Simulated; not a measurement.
Run report: SeO2, single-point calculation

- system: SeO2 (P6/mmm, 3 atoms in the cell)
- method: DFT PBE, scalar-relativistic, plane waves, PAW, spin-polarised

The structure was built on a prototype by a generator; it need not be a known phase. It belongs to a series of runs on one base structure; here: AlB2 type (P6/mmm, No. 191). Figures and captions count atoms from 1; the log counts them from 0 in places.

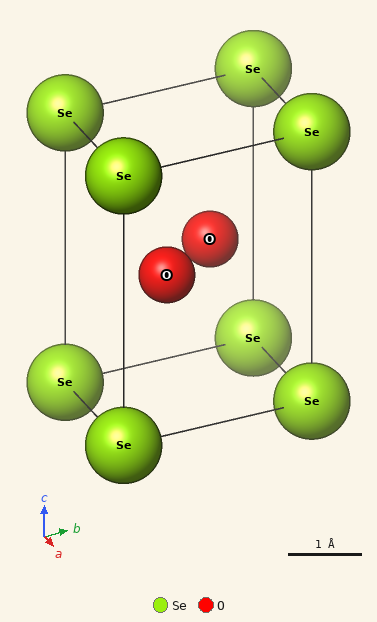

The input geometry (ball-and-stick view of the cell of the calculation, seen slightly off an axis).

### The input
```yaml
crystal:
  lattice:
    - [3.5371031258, 0.0, 0.0]
    - [-1.7685515629, 3.0632211628, 0.0]
    - [0.0, 0.0, 3.8191312821]
  atoms:
    - { symbol: Se, position: [0.0, 0.0, 0.0] }
    - { symbol: O, position: [0.3333333333, 0.6666666667, 0.5], spin: 1.0 }
    - { symbol: O, position: [0.6666666667, 0.3333333333, 0.5], spin: 1.0 }
basis:
  ecutwfc: 420
kpoints:
  mp_grid: { grid: [6, 6, 6] }
hamiltonian:
  xc: pbe
scf:
  occupations: { method: gaussian, width: 0.1 }
  lower_state_search: "off"
output:
  forces: true
  stress: true
  eigenvalues: true
  populations: true
magnetization:
  spin_polarized: true
```

Hardware: 1 thread of Intel Xeon (Granite Rapids), 192 GiB of memory available, shared host.

Launch command:
```bash
dft run input.yaml --threads 1 --pin off --max-ram 2560MiB --backend cpu --events-out ev --progress --plain --runs-dir out
```

### The program's output
```
Engine: dft, x86_64-unknown-linux-gnu
Pseudopotentials: kind: paw
Pseudopotential: Se, paw, valence charge 16, recommended cutoff 420 eV (normal), Se.paw
Pseudopotential: O, paw, valence charge 6, recommended cutoff 420 eV (normal), O.paw
Functional definition: PBE
  parameter kappa = 0.804
  parameter beta = 0.06672455060314922
  exchange = pbe_x(kappa = kappa, mu = beta*pi^2/3)
  correlation = pbe_c(beta = beta)
Crystal: 3 atoms, lattice volume = 41.380 Å³
Basis set: ecut = 420 eV, 799 PW (Γ), exchange–correlation on 48×48×54 points (8 copies of the dense FFT grid, shifted against one another)
Bands: 19, of which v1, the nominal top of the filled ones, is band 14 counted from 1 (13 counted from 0)
Symmetry: 24 space group operations
Space group: P6/mmm (ITA 191), of the structure as read, at distance tolerance 3.5e-5 Å
Magnetic group: BNS 191.233 (UNI 1463), of the structure as read, at distance tolerance 3.5e-5 Å
k-points: 28 of 216
Non-local potential: Se, projectors of the file, l = 0: 2, l = 1: 2, l = 2: 3, l = 3: 1
Non-local potential: O, projectors of the file, l = 0: 2, l = 1: 2, l = 2: 1
PAW form: soft (Blöchl's): semilocal exchange-correlation on the pseudo side does not see the compensation charge
PAW one-centre angular grid: Se, 590 points (default); XC on 64 Gauss nodes
PAW one-centre angular grid: O, 110 points (default); XC on 64 Gauss nodes
Starting moments: Σ|m| = 2 μB on 2 of 3 sites
Initial wavefunctions: pseudopotential atomic-orbital guess
Functional: x = pbe(κ = 0.804, μ = 0.2195149727645171), c = pbe(β = 0.06672455060314922)
iter 1 solved again at ethr=2.72e-3 eV; its pass at ethr=3.10e-3 eV (dr2=7.63e-1 eV) is discarded
SCF iter   1: F=—  HF=-6593.955269 eV  |F-HF|=—  |Δ(HF+E_count)|=         —  Δρ=3.68e-2 (↑2.07e-2 ↓3.68e-2)  dr2=7.65e-1  dr2_m=1.45e-1  M=1.438 μB ∫|m|=1.506 μB  β_m=0.30  ethr=2.72e-3  ⟨swp⟩=1.0  Hψ=5873  notcnv=0
preconditioner: auto → none  [metal: Δε(μ)=0.035 eV  Ē_g=12.066 eV  σ=0.100 eV  W_gap=0.19  n_scr=8 (ndim 8)  ℏωp=24.5 eV  f_vac=0.000  D(μ)=2.96/eV (n_scr^D=28)  sad-step TF]
SCF iter   2: F=—  HF=-6593.934847 eV  |F-HF|=—  |Δ(HF+E_count)|=   2.04e-2  Δρ=2.47e-2 (↑2.47e-2 ↓2.27e-2)  dr2=2.04e-1  dr2_m=1.05e-1  M=1.398 μB ∫|m|=1.455 μB  β_m=0.30  ethr=2.72e-3  ⟨swp⟩=1.8  Hψ=1178  notcnv=0
SCF iter   3: F=—  HF=-6593.936516 eV  |F-HF|=—  |Δ(HF+E_count)|=   1.67e-3  Δρ=2.09e-2 (↑9.58e-3 ↓2.09e-2)  dr2=2.13e-1  dr2_m=6.36e-2  M=1.397 μB ∫|m|=1.443 μB  β_m=0.30  ethr=7.30e-4  ⟨swp⟩=2.0  Hψ=1511  notcnv=0  defer=1
SCF iter   4: F=—  HF=-6593.931688 eV  |F-HF|=—  |Δ(HF+E_count)|=   4.83e-3  Δρ=1.28e-2 (↑1.28e-2 ↓1.00e-2)  dr2=5.40e-3  dr2_m=4.78e-2  M=1.362 μB ∫|m|=1.391 μB  β_m=0.30  ethr=7.30e-4  ⟨swp⟩=2.0  Hψ=1451  notcnv=0  defer=17
SCF iter   5: F=—  HF=-6593.946668 eV  |F-HF|=—  |Δ(HF+E_count)|=   1.50e-2  Δρ=1.08e-2 (↑8.59e-3 ↓1.08e-2)  dr2=4.86e-3  dr2_m=3.56e-2  M=1.359 μB ∫|m|=1.389 μB  β_m=0.30  ethr=1.93e-5  ⟨swp⟩=2.1  Hψ=2044  notcnv=0  defer=17
SCF iter   6: F=—  HF=-6593.957761 eV  |F-HF|=—  |Δ(HF+E_count)|=   1.11e-2  Δρ=8.87e-3 (↑8.87e-3 ↓8.57e-3)  dr2=1.47e-4  dr2_m=2.88e-2  M=1.356 μB ∫|m|=1.383 μB  β_m=0.30  ethr=1.74e-5  ⟨swp⟩=1.4  Hψ=1116  notcnv=0  defer=17
SCF iter   7: F=—  HF=-6593.966822 eV  |F-HF|=—  |Δ(HF+E_count)|=   9.06e-3  Δρ=8.06e-3 (↑7.77e-3 ↓8.06e-3)  dr2=4.85e-5  dr2_m=2.38e-2  M=1.359 μB ∫|m|=1.385 μB  β_m=0.30  ethr=5.25e-7  ⟨swp⟩=2.0  Hψ=1699  notcnv=0  defer=17
SCF iter   8: F=—  HF=-6593.974368 eV  |F-HF|=—  |Δ(HF+E_count)|=   7.55e-3  Δρ=7.40e-3 (↑7.12e-3 ↓7.40e-3)  dr2=7.59e-5  dr2_m=2.00e-2  M=1.367 μB ∫|m|=1.393 μB  β_m=0.30  ethr=1.73e-7  ⟨swp⟩=2.0  Hψ=1753  notcnv=0  defer=17
SCF iter   9: F=—  HF=-6593.980944 eV  |F-HF|=—  |Δ(HF+E_count)|=   6.58e-3  Δρ=7.10e-3 (↑6.34e-3 ↓7.10e-3)  dr2=5.31e-4  dr2_m=1.71e-2  M=1.379 μB ∫|m|=1.404 μB  β_m=0.30  ethr=1.73e-7  ⟨swp⟩=2.0  Hψ=1753  notcnv=0  defer=17
SCF iter  10: F=—  HF=-6593.986840 eV  |F-HF|=—  |Δ(HF+E_count)|=   5.90e-3  Δρ=6.90e-3 (↑5.63e-3 ↓6.90e-3)  dr2=1.45e-3  dr2_m=1.48e-2  M=1.392 μB ∫|m|=1.418 μB  β_m=0.30  ethr=1.73e-7  ⟨swp⟩=2.0  Hψ=1777  notcnv=0  defer=17
SCF iter  11: F=—  HF=-6593.992209 eV  |F-HF|=—  |Δ(HF+E_count)|=   5.37e-3  Δρ=6.72e-3 (↑5.02e-3 ↓6.72e-3)  dr2=2.69e-3  dr2_m=1.29e-2  M=1.406 μB ∫|m|=1.433 μB  β_m=0.30  ethr=1.73e-7  ⟨swp⟩=2.0  Hψ=1782  notcnv=0  defer=17
Mixer restart at iter 11: flushing history
spin-set hold released at iteration 11 (site moments contracting): the magnetisation degrees of freedom join the quasi-Newton model from the next iteration; the mixer history was flushed
SCF iter  12: F=—  HF=-6593.997657 eV  |F-HF|=—  |Δ(HF+E_count)|=   5.45e-3  Δρ=7.20e-3 (↑7.20e-3 ↓3.20e-3)  dr2=1.04e-2  dr2_m=9.92e-3  M=1.442 μB ∫|m|=1.470 μB  β_m=0.43  ethr=1.73e-7  ⟨swp⟩=2.4  Hψ=1817  notcnv=0  defer=17
SCF iter  13: F=—  HF=-6594.011168 eV  |F-HF|=—  |Δ(HF+E_count)|=   1.35e-2  Δρ=1.19e-2 (↑9.55e-4 ↓1.19e-2)  dr2=1.05e-1  dr2_m=1.20e-2  M=1.380 μB ∫|m|=1.409 μB  β_m=0.02  ethr=1.73e-7  ⟨swp⟩=3.0  Hψ=2436  notcnv=0  defer=17  recentre
SCF iter  14: F=—  HF=-6593.999350 eV  |F-HF|=—  |Δ(HF+E_count)|=   1.18e-2  Δρ=5.30e-3 (↑5.30e-3 ↓4.89e-3)  dr2=1.64e-4  dr2_m=9.71e-3  M=1.439 μB ∫|m|=1.468 μB  β_m=0.04  ethr=1.73e-7  ⟨swp⟩=2.6  Hψ=2236  notcnv=0  defer=16
SCF iter  15: F=—  HF=-6594.008555 eV  |F-HF|=—  |Δ(HF+E_count)|=   9.21e-3  Δρ=4.09e-3 (↑4.07e-3 ↓4.09e-3)  dr2=1.79e-4  dr2_m=6.18e-3  M=1.468 μB ∫|m|=1.500 μB  β_m=0.08  ethr=1.73e-7  ⟨swp⟩=2.3  Hψ=1940  notcnv=0  defer=18
SCF iter  16: F=—  HF=-6594.021549 eV  |F-HF|=—  |Δ(HF+E_count)|=   1.30e-2  Δρ=1.35e-3 (↑1.35e-3 ↓1.26e-3)  dr2=2.35e-4  dr2_m=5.03e-4  M=1.519 μB ∫|m|=1.556 μB  β_m=0.56  ethr=1.73e-7  ⟨swp⟩=3.1  Hψ=2513  notcnv=0  defer=20
SCF iter  17: F=—  HF=-6594.021953 eV  |F-HF|=—  |Δ(HF+E_count)|=   4.03e-4  Δρ=7.93e-4 (↑7.71e-4 ↓7.93e-4)  dr2=3.77e-6  dr2_m=2.31e-4  M=1.527 μB ∫|m|=1.567 μB  β_m=0.78  ethr=1.73e-7  ⟨swp⟩=2.1  Hψ=2056  notcnv=0  defer=20
SCF iter  18: F=—  HF=-6594.022317 eV  |F-HF|=—  |Δ(HF+E_count)|=   3.64e-4  Δρ=5.92e-4 (↑5.43e-4 ↓5.92e-4)  dr2=5.66e-5  dr2_m=1.12e-4  M=1.519 μB ∫|m|=1.558 μB  β_m=0.89  ethr=1.35e-8  ⟨swp⟩=3.0  Hψ=1997  notcnv=0  defer=20
SCF iter  19: F=—  HF=-6594.022460 eV  |F-HF|=—  |Δ(HF+E_count)|=   1.44e-4  Δρ=4.10e-4 (↑3.76e-4 ↓4.10e-4)  dr2=2.65e-5  dr2_m=5.17e-5  M=1.510 μB ∫|m|=1.549 μB  β_m=0.89  ethr=1.35e-8  ⟨swp⟩=3.0  Hψ=2085  notcnv=0  defer=20
SCF iter  20: F=—  HF=-6594.022523 eV  |F-HF|=—  |Δ(HF+E_count)|=   6.25e-5  Δρ=2.64e-4 (↑2.64e-4 ↓2.33e-4)  dr2=1.88e-5  dr2_m=1.95e-5  M=1.500 μB ∫|m|=1.540 μB  β_m=0.95  ethr=1.35e-8  ⟨swp⟩=2.3  Hψ=1870  notcnv=0  defer=20
SCF iter  21: F=—  HF=-6594.022555 eV  |F-HF|=—  |Δ(HF+E_count)|=   3.25e-5  Δρ=9.14e-5 (↑9.14e-5 ↓6.36e-5)  dr2=2.42e-6  dr2_m=1.63e-6  M=1.487 μB ∫|m|=1.526 μB  β_m=0.90  ethr=1.35e-8  ⟨swp⟩=2.3  Hψ=1879  notcnv=0  defer=20
SCF iter  22: F=—  HF=-6594.022558 eV  |F-HF|=—  |Δ(HF+E_count)|=   3.12e-6  Δρ=1.69e-5 (↑1.69e-5 ↓1.33e-5)  dr2=3.74e-8  dr2_m=6.81e-8  M=1.488 μB ∫|m|=1.527 μB  β_m=0.84  ethr=3.57e-10  ⟨swp⟩=4.2  Hψ=4693  notcnv=0
SCF iter  23: F=—  HF=-6594.022559 eV  |F-HF|=—  |Δ(HF+E_count)|=   1.95e-7  Δρ=2.13e-5 (↑1.46e-5 ↓2.13e-5)  dr2=6.69e-7  dr2_m=2.62e-8  M=1.488 μB ∫|m|=1.527 μB  β_m=0.67  ethr=1.33e-10  ⟨swp⟩=5.0  Hψ=4399  notcnv=0  recentre
SCF iter  24: F=—  HF=-6594.022559 eV  |F-HF|=—  |Δ(HF+E_count)|=   3.00e-8  Δρ=1.59e-5 (↑1.00e-5 ↓1.59e-5)  dr2=3.28e-7  dr2_m=1.55e-8  M=1.488 μB ∫|m|=1.527 μB  β_m=0.53  ethr=1.33e-10  ⟨swp⟩=2.0  Hψ=1832  notcnv=0
iter 25 did not close the SCF: its close was put off for a magnetic moment that had not settled (scf_convergence_deferred on its scf_iter line)
SCF iter  25: F=-6594.022559 eV  HF=-6594.022559 eV  |F-HF|=9.62e-10  |Δ(HF+E_count)|=   1.65e-8  Δρ=2.52e-6 (↑1.76e-6 ↓2.52e-6)  dr2=5.29e-10  dr2_m=1.70e-9  M=1.488 μB ∫|m|=1.527 μB  β_m=0.69  ethr=1.33e-10  ⟨swp⟩=1.7  Hψ=2954  notcnv=0
SCF iter  26: F=-6594.022559 eV  HF=-6594.022559 eV  |F-HF|=8.55e-11  |Δ(HF+E_count)|=   2.27e-9  Δρ=6.65e-7 (↑3.57e-7 ↓6.65e-7)  dr2=3.60e-11  dr2_m=7.79e-11  M=1.488 μB ∫|m|=1.527 μB  ethr=1.89e-12  ⟨swp⟩=1.1  Hψ=3171  notcnv=0
SCF 1 converged in 26 iterations: F = -6594.022559 eV  dr2 = 3.60e-11
  greatest PAW one-centre occupation: 1.000 electrons in one spin orbital (limit 2), on the Se atom at site 0 (counted from 0), in its partial waves of l = 2
```

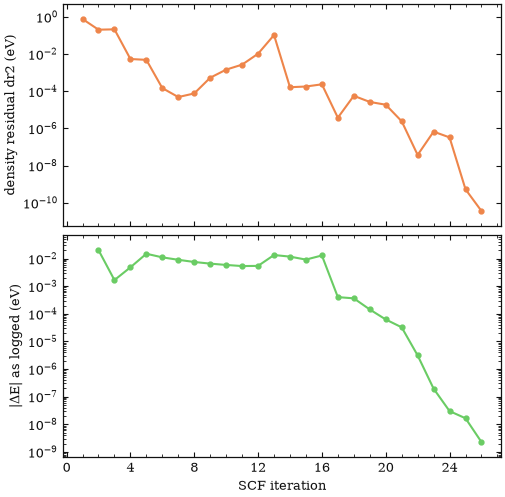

Convergence of the self-consistent field: density residual dr2 and size of the energy change against the SCF iteration. The residual falls unevenly and jumps up by a factor of two or more 6 times on the way down.

```
SCF converged after 26 iterations
Magnetization: 1.4882 μB (14.7441 up, 13.2559 down)
Absolute magnetization: 1.4915 μB (∫|ρ↑−ρ↓|, with the PAW one-centre terms)
Spin contamination: 0.0049 ħ² per cell (⟨S²⟩ above its minimum at these occupations)
Per-site moments (μB) at R_I (Å): [(0.6911471563322283, 1.1532903299279942), (0.2744790759458043, 0.8423858197628702), (0.27447907594580423, 0.8423858197628702)]
Free energy (F): -6594.022559 eV
Harris-Foulkes:  -6594.022559 eV  (|F-HF|=8.55e-11)
Internal energy: -6594.007501 eV  (E = F + TS)
E sigma→0 (E₀):  -6594.015030 eV
Entropy (-TS):   -0.015058 eV (-5.019 meV/atom)
Fermi energy:    6.650869 eV
--- Per-component energies (eV) ---
  E_band       = -428.760747
  E_kinetic    = 448.393552
  E_local      = -2756.946223  (includes V_loc(G=0)·N_el)
  E_nonlocal   = -496.264148
  E_hartree    = 1252.032254
  E_xc         = -244.715194
  E_vxc        = -277.021126  (∫ρ·V_xc dr)
  E_paw        = -2224.747779  (= ΣΔE_a)
  E_vpaw       = 149.008682  (= ΣTr[D̂ρ^β])
  E_aug_tail   = 0.004023  (compensation charges beyond the density's cutoff)
  E_ewald      = -2571.763985
  E_smearing   = -0.015058  (= −TS)
  E_closure    = 0.000000  (closes the sum)
  Σ components = -6594.022559   (vs F -6594.022559, Δ=0.00e0)
--- Forces (eV/Å), atoms counted from 1 ---
  atom   1  Se    -0.00000000     0.00000000     0.00000000
  atom   2  O      0.00000000    -0.00000000     0.00000000
  atom   3  O      0.00000000     0.00000000     0.00000000
  max |Σ_I F_I| component: 6.48e-17 eV/Å
--- Stress (GPa, compression-positive) ---
       -3.769443       0.000000       0.000000
        0.000000      -3.769443      -0.000000
       -0.000000      -0.000000     -14.957522
  P = ⅓ Tr σ = -7.4988 GPa (-74.988 kbar)
--- Band table (eV; the first three rows and the last of 56) ---
  k-point 0 ↑: bands = ["-42.2163", "-42.1913", "-42.1913", "-42.1312", "-42.1312", "-13.1045", "-8.5035", "-6.2176", "1.5065", "2.2986", "2.2986", "5.0145", "5.0145", "5.8930", "8.0491", "8.1221", "8.1221", "13.8288", "18.2308"]
  k-point 1 ↑: bands = ["-42.2161", "-42.1914", "-42.1914", "-42.1312", "-42.1312", "-13.0443", "-8.4986", "-6.4401", "1.8906", "2.3150", "2.3150", "5.1783", "5.1783", "5.8392", "7.4082", "7.8758", "7.8758", "14.3482", "18.2672"]
  k-point 2 ↑: bands = ["-42.2159", "-42.1914", "-42.1914", "-42.1312", "-42.1312", "-12.9163", "-8.4887", "-6.8645", "2.3488", "2.3488", "2.8559", "5.6348", "5.6348", "5.7361", "6.0407", "7.2596", "7.2596", "15.5399", "17.6502"]
  k-point 27 ↓: bands = ["-42.1271", "-42.0904", "-42.0904", "-41.9878", "-41.9878", "-10.4388", "-10.4388", "-4.9859", "0.3631", "2.5069", "2.5069", "5.2022", "5.2022", "7.2388", "7.7779", "7.7779", "8.5688", "19.8887", "19.8887"]
--- Löwdin populations: 3 sites ---
  site symbol       q [e]    m [muB]
     0     Se     15.3787     0.9137
     1      O      6.2822     0.2854
     2      O      6.2822     0.2854
  spilling = 0.002030 (of n_electrons = 28.000000)
```

### File populations.tsv
```
# site	symbol	l	j	q_up	q_dn
# orbitals = lowdin
# n_electrons = 28.000000
# spilling = 0.002030
0	Se	0_4S	-	0.998749	0.995993
0	Se	1_4P	-	2.147474	1.236553
0	Se	2_3D	-	4.999991	4.999968
1	O	0_2S	-	0.998009	0.994420
1	O	1_2P	-	2.285809	2.003980
2	O	0_2S	-	0.998009	0.994420
2	O	1_2P	-	2.285809	2.003980
```

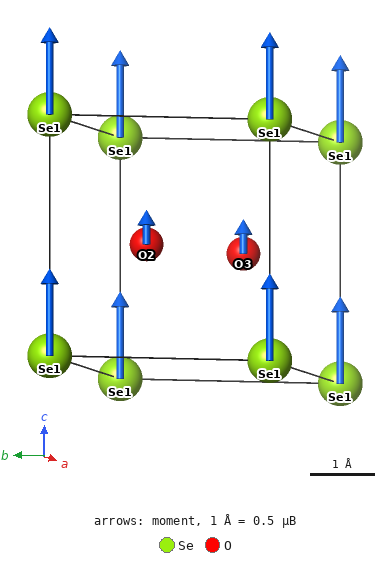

Magnetic moments of the sites as blue arrows (ball-and-stick view of the cell of the calculation, seen at an oblique angle; atoms are numbered from 1 in the order of the input); small moments hardly show. The run is collinear, so the axis drawn is arbitrary. Site moments: Se1 (0.69 μB); O2, O3 (0.27 μB). They are counted near the atoms and needn't add up to the moment of the cell.

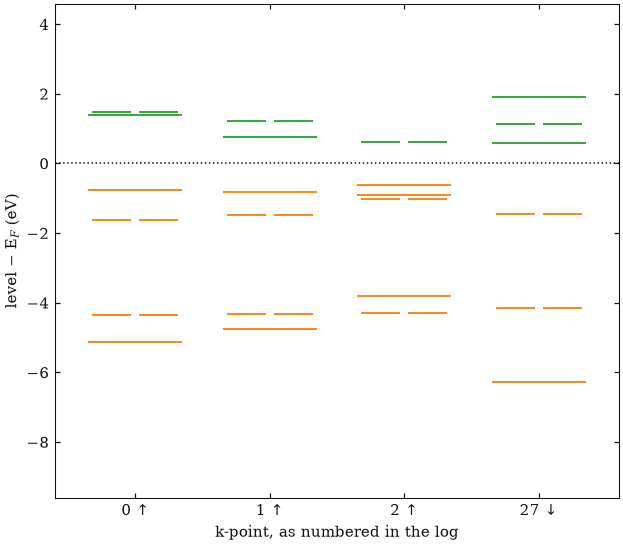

Kohn–Sham levels near the Fermi level (dotted) at the few k-points that the log prints; levels within 0.02 eV of each other stand side by side. The system is metallic on the full mesh.

### Summary

- outcome: converged
- space group (tolerance 0.01 Å): P6/mmm (191)
- electrons treated: 28
- free energy: −6594.0226 eV
- Fermi energy: 6.651 eV
- gap on the k-point mesh: none (metallic)
- net moment of the cell: 1.49 μB
- integrated absolute moment: 1.49 μB
- pressure: −7.50 GPa
- largest force (length of the vector): under 0.001 eV/Å
- wall time: 3.5 s
- peak memory: 0.36 GiB
